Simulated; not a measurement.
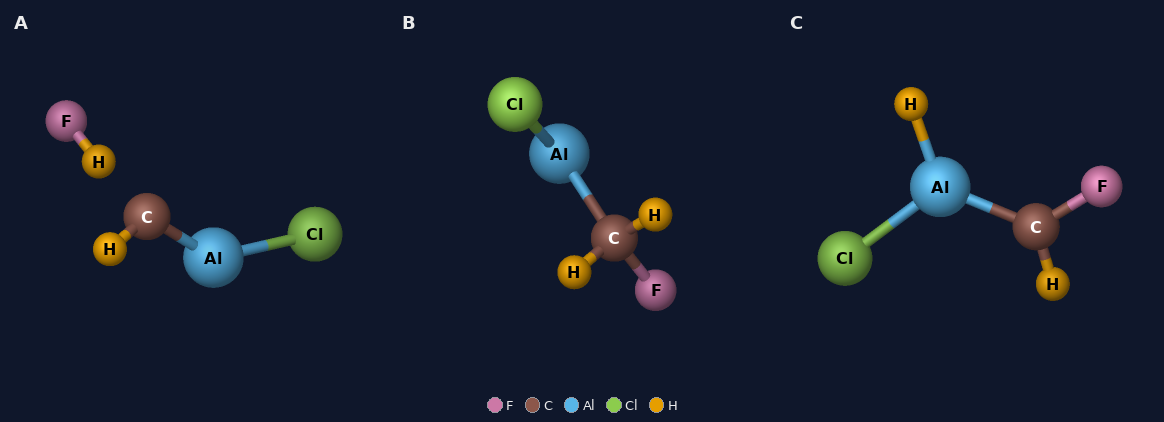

3 stationary structures of one formula. Charge −1, singlet. Geometries: PBE0-D4/def2-TZVPD. Electronic energies: RHF-CCSD(T) (frozen core)/def2-TZVPPD, without zero-point energy. No frequency run is at hand to confirm each as a minimum.

Which is lowest in energy, and by how much?

B is lowest (Cs); C lies 17.2 kcal/mol above it (Cs), A lies 38.1 kcal/mol above it (C1).

Run times: 3 timed runs behind this (CCSD(T)/def2-TZVPPD; inputs of 6 atoms) took 62 to 68 s of wall time each, on 2 threads of Intel Xeon Platinum 8375C. The hosts were shared with other jobs. The program was a development build.
